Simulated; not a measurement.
# Layer-resolved density of states of honeycomb AlN under 2H-WSSe

The density of states of honeycomb AlN under 2H-WSSe, projected onto the atoms of each layer (PBE-D3(BJ), 18 × 18 k-points in the plane). Symbols along the top name the layers, the dashed line is the valence edge. The brightest or darkest 1 % of values share one colour.

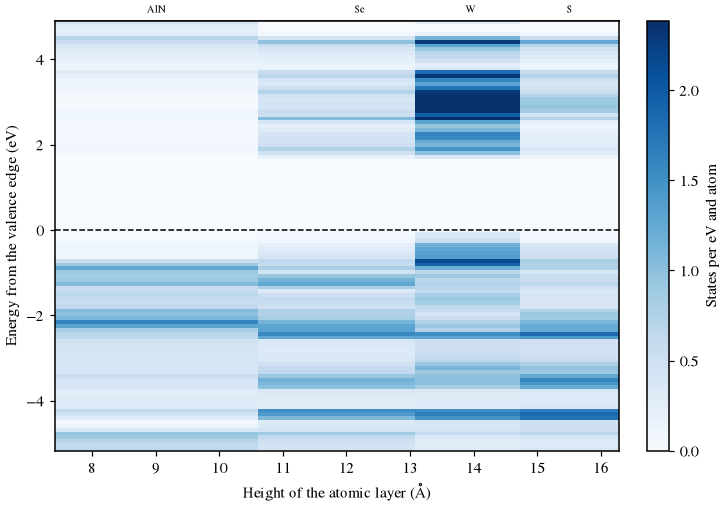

On this mesh of k-points the gap is 1.69 eV, and no layer has states in it. In the top 1 eV of the valence band the W layer at 13.9 Å has the most states per atom (1.04 per eV), in the lowest 1 eV of the conduction band the W layer at 13.9 Å (1.34). Only some of the empty bands were computed, so the map stops below the last of them and may lack states near its top. Spin–orbit coupling is left out. Both sheets share one cell in the plane, so at least one of them is strained.

The run (SCF, bands and DOS, PBE-D3(BJ), AlWSeSN, 5 atoms, k-mesh 18×18×1, cutoff 420 eV) took 46 s on 2 threads of Intel Xeon at 2.50GHz (Skylake/Cascade Lake), shared host.
